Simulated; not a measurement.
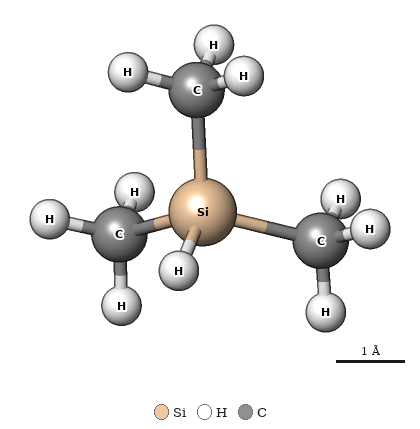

Fig. 1: The structure as given in the input (ball-and-stick view, seen at a tilt).

## Molecular dynamics of C$_{3}$H$_{10}$Si (part 1 of 5)

- system: C$_{3}$H$_{10}$Si
- method: RKS PBE0-D4/def2-SVP

It belongs to a series of runs on one base structure; here: dynamics from the start.

### The input
```yaml
crystal:
  periodic: [false, false, false]
  atoms:
    - { symbol: Si, position_ang: [0.009023, -0.051267, -0.018799] }
    - { symbol: H, position_ang: [0.033858, -0.207495, 1.474402] }
    - { symbol: C, position_ang: [1.781556, 0.04656, -0.645552] }
    - { symbol: H, position_ang: [2.345204, -0.864466, -0.38998] }
    - { symbol: H, position_ang: [1.804062, 0.160949, -1.741368] }
    - { symbol: H, position_ang: [2.312591, 0.905443, -0.205842] }
    - { symbol: C, position_ang: [-0.920137, 1.529642, -0.444905] }
    - { symbol: H, position_ang: [-1.95702, 1.493494, -0.075353] }
    - { symbol: H, position_ang: [-0.433757, 2.410745, 0.002402] }
    - { symbol: H, position_ang: [-0.955812, 1.681244, -1.535846] }
    - { symbol: C, position_ang: [-0.865175, -1.541561, -0.766534] }
    - { symbol: H, position_ang: [-1.898506, -1.62497, -0.394633] }
    - { symbol: H, position_ang: [-0.907276, -1.461087, -1.86477] }
    - { symbol: H, position_ang: [-0.34081, -2.47733, -0.516623] }
basis:
  gaussian: { orbitals: def2-SVP }
hamiltonian:
  xc: pbe0
  dispersion: d4
md:
  timestep: 0.25
  n_steps: 100
  ensemble: nve
  temperature: 500.0
  initial_velocities: maxwell_boltzmann
  seed: 8209
  masses: [{ species: H, mass: 10.0 }]
```

Run on 2 threads of Intel Xeon @ 2.50GHz (Skylake/Cascade Lake), 12 GiB of memory available, shared host.

Launch command:
```bash
dft run input.yaml --threads 2 --pin off --max-ram 3072MiB --backend cpu --events-out ev --progress --plain --runs-dir out
```

### Output
```
Engine: dft, x86_64-unknown-linux-gnu
Functional definition: PBE0
  parameter a = 0.25
  parameter kappa = 0.804
  parameter beta = 0.06672455060314922
  exchange = (1 - a)*pbe_x(kappa = kappa, mu = beta*pi^2/3) + a*exact_x
  correlation = pbe_c(beta = beta)
1214 factors; integrals over basis functions are off by at most 3.8e-4 eV
mean field evaluation 1: about -11130.5548 eV, gradient 6.4e1 eV
mean field evaluation 2: about -11128.5607 eV, gradient 6.7e1 eV
mean field evaluation 4: about -11140.4872 eV, gradient 1.0e0 eV
mean field evaluation 8: about -11140.4966 eV, gradient 8.3e-3 eV
mean field -11140.49657558 eV, -409.4056978526 hartree, gradient 4.9e-5 eV, S^2 0.000000; 0 other end points of the search recorded, 0 dependent functions left out
the calculation of the forces begins
reference -11140.49660457 eV, -409.4056989181 hartree; 21, 21 occupied and 89, 89 virtual orbitals, 1214 factors
md step     0: t =     0.00 fs  T =   500.0 K  F+E_penalty+E_count = -11140.71434350 eV  E_kin = 0.775560 eV  conserved = -11139.93878350 eV  (22 SCF iters)
these checks for a lower state are left out or cut short: starts, cluster_reference, orbital_swaps, neighbouring_geometries, increment
1214 factors; integrals over basis functions are off by at most 3.8e-4 eV
mean field evaluation 16: about -11140.4955 eV, gradient 2.4e-4 eV
mean field -11140.49553797 eV, -409.4056597214 hartree, gradient 2.5e-5 eV, S^2 0.000000; 0 other end points of the search recorded, 0 dependent functions left out
the calculation of the forces begins
reference -11140.49556696 eV, -409.4056607868 hartree; 21, 21 occupied and 89, 89 virtual orbitals, 1214 factors
md step     1: t =     0.25 fs  T =   499.3 K  F+E_penalty+E_count = -11140.71332177 eV  E_kin = 0.774538 eV  conserved = -11139.93878350 eV  (21 SCF iters)
[... from here on the SCF iterations and repeated set-up lines of each step are left out, up to the last step ...]
md step     2: t =     0.50 fs  T =   497.4 K  F+E_penalty+E_count = -11140.71025671 eV  E_kin = 0.771475 eV  conserved = -11139.93878209 eV  (21 SCF iters)
md step     3: t =     0.75 fs  T =   494.1 K  F+E_penalty+E_count = -11140.70517377 eV  E_kin = 0.766394 eV  conserved = -11139.93877928 eV  (21 SCF iters)
md step     4: t =     1.00 fs  T =   489.5 K  F+E_penalty+E_count = -11140.69812085 eV  E_kin = 0.759346 eV  conserved = -11139.93877505 eV  (21 SCF iters)
md step     5: t =     1.25 fs  T =   483.8 K  F+E_penalty+E_count = -11140.68916824 eV  E_kin = 0.750399 eV  conserved = -11139.93876947 eV  (21 SCF iters)
md step     6: t =     1.50 fs  T =   476.8 K  F+E_penalty+E_count = -11140.67840800 eV  E_kin = 0.739645 eV  conserved = -11139.93876256 eV  (21 SCF iters)
md step     7: t =     1.75 fs  T =   468.8 K  F+E_penalty+E_count = -11140.66595330 eV  E_kin = 0.727199 eV  conserved = -11139.93875442 eV  (21 SCF iters)
md step     8: t =     2.00 fs  T =   459.8 K  F+E_penalty+E_count = -11140.65193714 eV  E_kin = 0.713192 eV  conserved = -11139.93874506 eV  (21 SCF iters)
md step     9: t =     2.25 fs  T =   449.9 K  F+E_penalty+E_count = -11140.63651100 eV  E_kin = 0.697776 eV  conserved = -11139.93873459 eV  (21 SCF iters)
md step    10: t =     2.50 fs  T =   439.1 K  F+E_penalty+E_count = -11140.61984318 eV  E_kin = 0.681120 eV  conserved = -11139.93872331 eV  (21 SCF iters)
md step    11: t =     2.75 fs  T =   427.7 K  F+E_penalty+E_count = -11140.60211612 eV  E_kin = 0.663405 eV  conserved = -11139.93871128 eV  (21 SCF iters)
md step    12: t =     3.00 fs  T =   415.7 K  F+E_penalty+E_count = -11140.58352427 eV  E_kin = 0.644826 eV  conserved = -11139.93869865 eV  (20 SCF iters)
md step    13: t =     3.25 fs  T =   403.3 K  F+E_penalty+E_count = -11140.56427107 eV  E_kin = 0.625585 eV  conserved = -11139.93868559 eV  (21 SCF iters)
md step    14: t =     3.50 fs  T =   390.6 K  F+E_penalty+E_count = -11140.54456602 eV  E_kin = 0.605894 eV  conserved = -11139.93867241 eV  (21 SCF iters)
md step    15: t =     3.75 fs  T =   377.8 K  F+E_penalty+E_count = -11140.52462100 eV  E_kin = 0.585962 eV  conserved = -11139.93865926 eV  (21 SCF iters)
md step    16: t =     4.00 fs  T =   364.9 K  F+E_penalty+E_count = -11140.50464700 eV  E_kin = 0.566001 eV  conserved = -11139.93864637 eV  (21 SCF iters)
md step    17: t =     4.25 fs  T =   352.1 K  F+E_penalty+E_count = -11140.48485043 eV  E_kin = 0.546216 eV  conserved = -11139.93863399 eV  (21 SCF iters)
md step    18: t =     4.50 fs  T =   339.6 K  F+E_penalty+E_count = -11140.46542989 eV  E_kin = 0.526807 eV  conserved = -11139.93862266 eV  (21 SCF iters)
md step    19: t =     4.75 fs  T =   327.5 K  F+E_penalty+E_count = -11140.44657136 eV  E_kin = 0.507959 eV  conserved = -11139.93861191 eV  (21 SCF iters)
md step    20: t =     5.00 fs  T =   315.8 K  F+E_penalty+E_count = -11140.42844695 eV  E_kin = 0.489845 eV  conserved = -11139.93860229 eV  (24 SCF iters)
md step    21: t =     5.25 fs  T =   304.7 K  F+E_penalty+E_count = -11140.41121066 eV  E_kin = 0.472617 eV  conserved = -11139.93859393 eV  (21 SCF iters)
md step    22: t =     5.50 fs  T =   294.2 K  F+E_penalty+E_count = -11140.39499616 eV  E_kin = 0.456409 eV  conserved = -11139.93858697 eV  (21 SCF iters)
md step    23: t =     5.75 fs  T =   284.5 K  F+E_penalty+E_count = -11140.37991477 eV  E_kin = 0.441333 eV  conserved = -11139.93858149 eV  (21 SCF iters)
md step    24: t =     6.00 fs  T =   275.6 K  F+E_penalty+E_count = -11140.36605403 eV  E_kin = 0.427476 eV  conserved = -11139.93857757 eV  (21 SCF iters)
md step    25: t =     6.25 fs  T =   267.5 K  F+E_penalty+E_count = -11140.35347673 eV  E_kin = 0.414902 eV  conserved = -11139.93857522 eV  (21 SCF iters)
md step    26: t =     6.50 fs  T =   260.2 K  F+E_penalty+E_count = -11140.34222075 eV  E_kin = 0.403646 eV  conserved = -11139.93857441 eV  (21 SCF iters)
md step    27: t =     6.75 fs  T =   253.8 K  F+E_penalty+E_count = -11140.33229935 eV  E_kin = 0.393724 eV  conserved = -11139.93857508 eV  (21 SCF iters)
md step    28: t =     7.00 fs  T =   248.3 K  F+E_penalty+E_count = -11140.32370214 eV  E_kin = 0.385125 eV  conserved = -11139.93857713 eV  (21 SCF iters)
md step    29: t =     7.25 fs  T =   243.6 K  F+E_penalty+E_count = -11140.31639656 eV  E_kin = 0.377816 eV  conserved = -11139.93858043 eV  (21 SCF iters)
md step    30: t =     7.50 fs  T =   239.7 K  F+E_penalty+E_count = -11140.31032983 eV  E_kin = 0.371745 eV  conserved = -11139.93858484 eV  (21 SCF iters)
md step    31: t =     7.75 fs  T =   236.5 K  F+E_penalty+E_count = -11140.30543123 eV  E_kin = 0.366841 eV  conserved = -11139.93859020 eV  (21 SCF iters)
md step    32: t =     8.00 fs  T =   234.0 K  F+E_penalty+E_count = -11140.30161477 eV  E_kin = 0.363018 eV  conserved = -11139.93859633 eV  (21 SCF iters)
md step    33: t =     8.25 fs  T =   232.2 K  F+E_penalty+E_count = -11140.29878241 eV  E_kin = 0.360179 eV  conserved = -11139.93860349 eV  (21 SCF iters)
md step    34: t =     8.50 fs  T =   230.9 K  F+E_penalty+E_count = -11140.29682510 eV  E_kin = 0.358215 eV  conserved = -11139.93861059 eV  (21 SCF iters)
md step    35: t =     8.75 fs  T =   230.2 K  F+E_penalty+E_count = -11140.29562846 eV  E_kin = 0.357011 eV  conserved = -11139.93861791 eV  (21 SCF iters)
md step    36: t =     9.00 fs  T =   229.8 K  F+E_penalty+E_count = -11140.29507368 eV  E_kin = 0.356448 eV  conserved = -11139.93862528 eV  (21 SCF iters)
md step    37: t =     9.25 fs  T =   229.8 K  F+E_penalty+E_count = -11140.29504069 eV  E_kin = 0.356408 eV  conserved = -11139.93863256 eV  (21 SCF iters)
md step    38: t =     9.50 fs  T =   230.0 K  F+E_penalty+E_count = -11140.29541050 eV  E_kin = 0.356771 eV  conserved = -11139.93863962 eV  (20 SCF iters)
md step    39: t =     9.75 fs  T =   230.4 K  F+E_penalty+E_count = -11140.29606738 eV  E_kin = 0.357421 eV  conserved = -11139.93864632 eV  (21 SCF iters)
md step    40: t =    10.00 fs  T =   231.0 K  F+E_penalty+E_count = -11140.29690074 eV  E_kin = 0.358248 eV  conserved = -11139.93865259 eV  (21 SCF iters)
md step    41: t =    10.25 fs  T =   231.5 K  F+E_penalty+E_count = -11140.29780671 eV  E_kin = 0.359148 eV  conserved = -11139.93865834 eV  (21 SCF iters)
md step    42: t =    10.50 fs  T =   232.1 K  F+E_penalty+E_count = -11140.29868942 eV  E_kin = 0.360026 eV  conserved = -11139.93866351 eV  (21 SCF iters)
md step    43: t =    10.75 fs  T =   232.6 K  F+E_penalty+E_count = -11140.29946193 eV  E_kin = 0.360794 eV  conserved = -11139.93866805 eV  (25 SCF iters)
md step    44: t =    11.00 fs  T =   233.0 K  F+E_penalty+E_count = -11140.30004703 eV  E_kin = 0.361375 eV  conserved = -11139.93867195 eV  (21 SCF iters)
md step    45: t =    11.25 fs  T =   233.2 K  F+E_penalty+E_count = -11140.30037770 eV  E_kin = 0.361702 eV  conserved = -11139.93867521 eV  (21 SCF iters)
md step    46: t =    11.50 fs  T =   233.2 K  F+E_penalty+E_count = -11140.30039731 eV  E_kin = 0.361719 eV  conserved = -11139.93867781 eV  (21 SCF iters)
md step    47: t =    11.75 fs  T =   233.0 K  F+E_penalty+E_count = -11140.30005974 eV  E_kin = 0.361380 eV  conserved = -11139.93867977 eV  (21 SCF iters)
md step    48: t =    12.00 fs  T =   232.5 K  F+E_penalty+E_count = -11140.29932933 eV  E_kin = 0.360648 eV  conserved = -11139.93868110 eV  (21 SCF iters)
md step    49: t =    12.25 fs  T =   231.8 K  F+E_penalty+E_count = -11140.29818062 eV  E_kin = 0.359499 eV  conserved = -11139.93868181 eV  (21 SCF iters)
md step    50: t =    12.50 fs  T =   230.7 K  F+E_penalty+E_count = -11140.29659814 eV  E_kin = 0.357916 eV  conserved = -11139.93868195 eV  (21 SCF iters)
md step    51: t =    12.75 fs  T =   229.4 K  F+E_penalty+E_count = -11140.29457589 eV  E_kin = 0.355894 eV  conserved = -11139.93868151 eV  (21 SCF iters)
md step    52: t =    13.00 fs  T =   227.9 K  F+E_penalty+E_count = -11140.29211711 eV  E_kin = 0.353437 eV  conserved = -11139.93868057 eV  (21 SCF iters)
md step    53: t =    13.25 fs  T =   226.0 K  F+E_penalty+E_count = -11140.28923334 eV  E_kin = 0.350554 eV  conserved = -11139.93867890 eV  (21 SCF iters)
md step    54: t =    13.50 fs  T =   223.9 K  F+E_penalty+E_count = -11140.28594501 eV  E_kin = 0.347268 eV  conserved = -11139.93867702 eV  (21 SCF iters)
md step    55: t =    13.75 fs  T =   221.5 K  F+E_penalty+E_count = -11140.28227938 eV  E_kin = 0.343605 eV  conserved = -11139.93867472 eV  (21 SCF iters)
md step    56: t =    14.00 fs  T =   218.9 K  F+E_penalty+E_count = -11140.27827097 eV  E_kin = 0.339599 eV  conserved = -11139.93867203 eV  (21 SCF iters)
md step    57: t =    14.25 fs  T =   216.2 K  F+E_penalty+E_count = -11140.27396068 eV  E_kin = 0.335292 eV  conserved = -11139.93866894 eV  (21 SCF iters)
md step    58: t =    14.50 fs  T =   213.2 K  F+E_penalty+E_count = -11140.26939536 eV  E_kin = 0.330730 eV  conserved = -11139.93866561 eV  (21 SCF iters)
md step    59: t =    14.75 fs  T =   210.1 K  F+E_penalty+E_count = -11140.26462695 eV  E_kin = 0.325965 eV  conserved = -11139.93866205 eV  (21 SCF iters)
md step    60: t =    15.00 fs  T =   207.0 K  F+E_penalty+E_count = -11140.25971176 eV  E_kin = 0.321054 eV  conserved = -11139.93865823 eV  (21 SCF iters)
md step    61: t =    15.25 fs  T =   203.8 K  F+E_penalty+E_count = -11140.25471011 eV  E_kin = 0.316056 eV  conserved = -11139.93865421 eV  (21 SCF iters)
md step    62: t =    15.50 fs  T =   200.5 K  F+E_penalty+E_count = -11140.24968530 eV  E_kin = 0.311035 eV  conserved = -11139.93865002 eV  (21 SCF iters)
md step    63: t =    15.75 fs  T =   197.3 K  F+E_penalty+E_count = -11140.24470313 eV  E_kin = 0.306057 eV  conserved = -11139.93864579 eV  (21 SCF iters)
md step    64: t =    16.00 fs  T =   194.2 K  F+E_penalty+E_count = -11140.23983085 eV  E_kin = 0.301189 eV  conserved = -11139.93864158 eV  (21 SCF iters)
md step    65: t =    16.25 fs  T =   191.2 K  F+E_penalty+E_count = -11140.23513639 eV  E_kin = 0.296499 eV  conserved = -11139.93863733 eV  (21 SCF iters)
md step    66: t =    16.50 fs  T =   188.3 K  F+E_penalty+E_count = -11140.23068767 eV  E_kin = 0.292055 eV  conserved = -11139.93863309 eV  (21 SCF iters)
md step    67: t =    16.75 fs  T =   185.6 K  F+E_penalty+E_count = -11140.22655179 eV  E_kin = 0.287923 eV  conserved = -11139.93862902 eV  (24 SCF iters)
md step    68: t =    17.00 fs  T =   183.2 K  F+E_penalty+E_count = -11140.22279396 eV  E_kin = 0.284169 eV  conserved = -11139.93862518 eV  (21 SCF iters)
md step    69: t =    17.25 fs  T =   181.1 K  F+E_penalty+E_count = -11140.21947659 eV  E_kin = 0.280855 eV  conserved = -11139.93862150 eV  (21 SCF iters)
md step    70: t =    17.50 fs  T =   179.3 K  F+E_penalty+E_count = -11140.21665869 eV  E_kin = 0.278041 eV  conserved = -11139.93861808 eV  (21 SCF iters)
md step    71: t =    17.75 fs  T =   177.8 K  F+E_penalty+E_count = -11140.21439488 eV  E_kin = 0.275780 eV  conserved = -11139.93861502 eV  (21 SCF iters)
md step    72: t =    18.00 fs  T =   176.7 K  F+E_penalty+E_count = -11140.21273447 eV  E_kin = 0.274122 eV  conserved = -11139.93861233 eV  (21 SCF iters)
md step    73: t =    18.25 fs  T =   176.1 K  F+E_penalty+E_count = -11140.21172078 eV  E_kin = 0.273111 eV  conserved = -11139.93861007 eV  (21 SCF iters)
md step    74: t =    18.50 fs  T =   175.9 K  F+E_penalty+E_count = -11140.21139033 eV  E_kin = 0.272782 eV  conserved = -11139.93860828 eV  (21 SCF iters)
md step    75: t =    18.75 fs  T =   176.1 K  F+E_penalty+E_count = -11140.21177219 eV  E_kin = 0.273165 eV  conserved = -11139.93860700 eV  (21 SCF iters)
md step    76: t =    19.00 fs  T =   176.8 K  F+E_penalty+E_count = -11140.21288734 eV  E_kin = 0.274281 eV  conserved = -11139.93860626 eV  (21 SCF iters)
md step    77: t =    19.25 fs  T =   178.0 K  F+E_penalty+E_count = -11140.21474815 eV  E_kin = 0.276142 eV  conserved = -11139.93860610 eV  (21 SCF iters)
md step    78: t =    19.50 fs  T =   179.7 K  F+E_penalty+E_count = -11140.21735793 eV  E_kin = 0.278751 eV  conserved = -11139.93860653 eV  (21 SCF iters)
md step    79: t =    19.75 fs  T =   181.9 K  F+E_penalty+E_count = -11140.22071058 eV  E_kin = 0.282103 eV  conserved = -11139.93860756 eV  (21 SCF iters)
md step    80: t =    20.00 fs  T =   184.5 K  F+E_penalty+E_count = -11140.22479039 eV  E_kin = 0.286181 eV  conserved = -11139.93860922 eV  (21 SCF iters)
md step    81: t =    20.25 fs  T =   187.6 K  F+E_penalty+E_count = -11140.22957194 eV  E_kin = 0.290960 eV  conserved = -11139.93861148 eV  (21 SCF iters)
md step    82: t =    20.50 fs  T =   191.1 K  F+E_penalty+E_count = -11140.23502011 eV  E_kin = 0.296406 eV  conserved = -11139.93861435 eV  (21 SCF iters)
md step    83: t =    20.75 fs  T =   195.0 K  F+E_penalty+E_count = -11140.24109024 eV  E_kin = 0.302472 eV  conserved = -11139.93861781 eV  (21 SCF iters)
md step    84: t =    21.00 fs  T =   199.3 K  F+E_penalty+E_count = -11140.24772846 eV  E_kin = 0.309107 eV  conserved = -11139.93862183 eV  (20 SCF iters)
md step    85: t =    21.25 fs  T =   203.9 K  F+E_penalty+E_count = -11140.25487211 eV  E_kin = 0.316246 eV  conserved = -11139.93862638 eV  (21 SCF iters)
md step    86: t =    21.50 fs  T =   208.8 K  F+E_penalty+E_count = -11140.26245032 eV  E_kin = 0.323819 eV  conserved = -11139.93863141 eV  (21 SCF iters)
md step    87: t =    21.75 fs  T =   213.9 K  F+E_penalty+E_count = -11140.27038477 eV  E_kin = 0.331748 eV  conserved = -11139.93863686 eV  (21 SCF iters)
md step    88: t =    22.00 fs  T =   219.2 K  F+E_penalty+E_count = -11140.27859057 eV  E_kin = 0.339948 eV  conserved = -11139.93864268 eV  (21 SCF iters)
md step    89: t =    22.25 fs  T =   224.6 K  F+E_penalty+E_count = -11140.28697724 eV  E_kin = 0.348328 eV  conserved = -11139.93864884 eV  (21 SCF iters)
md step    90: t =    22.50 fs  T =   230.0 K  F+E_penalty+E_count = -11140.29544974 eV  E_kin = 0.356795 eV  conserved = -11139.93865518 eV  (24 SCF iters)
md step    91: t =    22.75 fs  T =   235.5 K  F+E_penalty+E_count = -11140.30390997 eV  E_kin = 0.365248 eV  conserved = -11139.93866164 eV  (21 SCF iters)
md step    92: t =    23.00 fs  T =   240.9 K  F+E_penalty+E_count = -11140.31225790 eV  E_kin = 0.373590 eV  conserved = -11139.93866815 eV  (21 SCF iters)
md step    93: t =    23.25 fs  T =   246.1 K  F+E_penalty+E_count = -11140.32039308 eV  E_kin = 0.381718 eV  conserved = -11139.93867460 eV  (21 SCF iters)
md step    94: t =    23.50 fs  T =   251.1 K  F+E_penalty+E_count = -11140.32821594 eV  E_kin = 0.389535 eV  conserved = -11139.93868075 eV  (21 SCF iters)
md step    95: t =    23.75 fs  T =   255.9 K  F+E_penalty+E_count = -11140.33562999 eV  E_kin = 0.396943 eV  conserved = -11139.93868682 eV  (21 SCF iters)
md step    96: t =    24.00 fs  T =   260.4 K  F+E_penalty+E_count = -11140.34254237 eV  E_kin = 0.403850 eV  conserved = -11139.93869254 eV  (21 SCF iters)
md step    97: t =    24.25 fs  T =   264.4 K  F+E_penalty+E_count = -11140.34886606 eV  E_kin = 0.410168 eV  conserved = -11139.93869783 eV  (21 SCF iters)
md step    98: t =    24.50 fs  T =   268.1 K  F+E_penalty+E_count = -11140.35452114 eV  E_kin = 0.415819 eV  conserved = -11139.93870259 eV  (21 SCF iters)
md step    99: t =    24.75 fs  T =   271.2 K  F+E_penalty+E_count = -11140.35943620 eV  E_kin = 0.420729 eV  conserved = -11139.93870675 eV  (21 SCF iters)
these checks for a lower state are left out or cut short: starts, cluster_reference, orbital_swaps, neighbouring_geometries, increment
1214 factors; integrals over basis functions are off by at most 4.2e-4 eV
mean field evaluation 672: about -11140.1451 eV, gradient 2.5e-4 eV
mean field -11140.14509375 eV, -409.3927811338 hartree, gradient 2.0e-5 eV, S^2 0.000000; 0 other end points of the search recorded, 0 dependent functions left out
the calculation of the forces begins
reference -11140.14512265 eV, -409.3927821957 hartree; 21, 21 occupied and 89, 89 virtual orbitals, 1214 factors
1214 factors; integrals over basis functions are off by at most 4.2e-4 eV
mean field -11140.14509375 eV, -409.3927811338 hartree, gradient 2.0e-5 eV, S^2 0.000000; 1 other end points of the search recorded, 0 dependent functions left out
the calculation of the forces begins
reference -11140.14512265 eV, -409.3927821957 hartree; 21, 21 occupied and 89, 89 virtual orbitals, 1214 factors
md step   100: t =    25.00 fs  T =   273.9 K  F+E_penalty+E_count = -11140.36354967 eV  E_kin = 0.424839 eV  conserved = -11139.93871021 eV  (24 SCF iters)
```

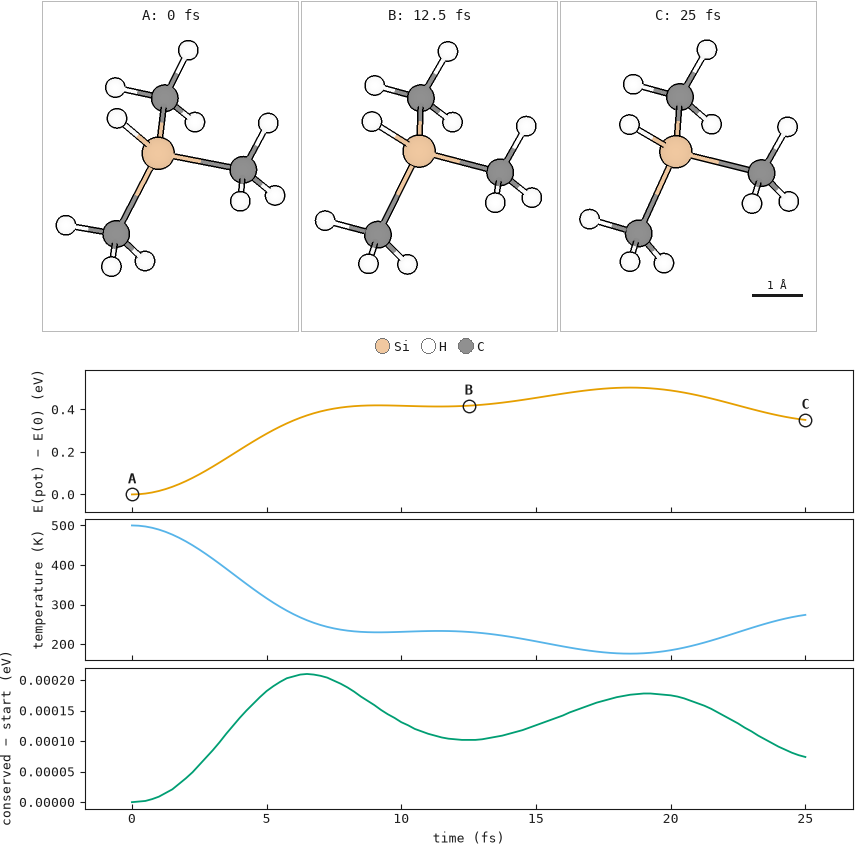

Fig. 2: Frames of the molecular dynamics (ball-and-stick, seen at a tilt) above the curves, on which the letters mark them. The trajectory kept here has 101 frames over 25 fs. The temperature starts at 500 K, ranges from 176 to 500 K and averages 211 K over the second half. The potential energy ends 0.351 eV above its first value. The conserved quantity stays within 0.00021 eV. After an unweighted best fit of the last frame on the first, the root-mean-square displacement is 0.12 Å, and H12 has moved furthest (0.22 Å).

Timing: the PBE0-D4/def2-SVP dynamics run behind this (14 atoms in its input) took 5 min on 2 threads of Intel Xeon Platinum 8259CL (Skylake/Cascade Lake). The machine was shared with other jobs. The program was a development build.
